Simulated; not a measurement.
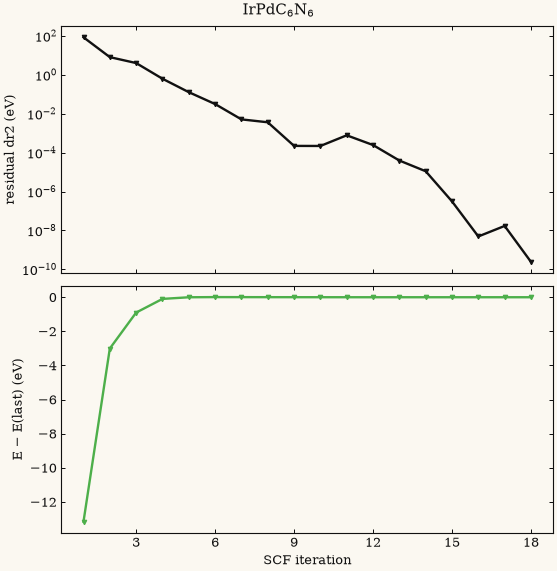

Figure. SCF iterations of a calculation: density residual dr2, Harris–Foulkes energy less its last value. The run: IrPdC6N6 (Fm-3m, 14 atoms in the cell), by DFT PBE, scalar-relativistic, plane waves, PAW; cutoff 420 eV, 4×4×4 k-mesh, Gaussian smearing of 0.2 eV, collinear spins. dr2 is the charge part; the magnetisation has a residual of its own.

The run converged; it took 18 iterations. The residual falls unevenly and jumps up by a factor of two or more twice on the way down. The program keeps the magnetisation out of the quasi-Newton mixer until iteration 9 and then restarts the mixer with it. The program put off closing at iteration 17, as the moment had not settled. The residual starts near 90 and ends near 2 × 10⁻¹⁰ eV.

Run time: the PBE single point behind this (14 atoms in its input) took 56 s (wall time) on one thread of Intel Xeon at 2.5 GHz (Skylake/Cascade Lake), with a peak memory of 0.72 GiB. The host was shared with other jobs. The program was a development build.
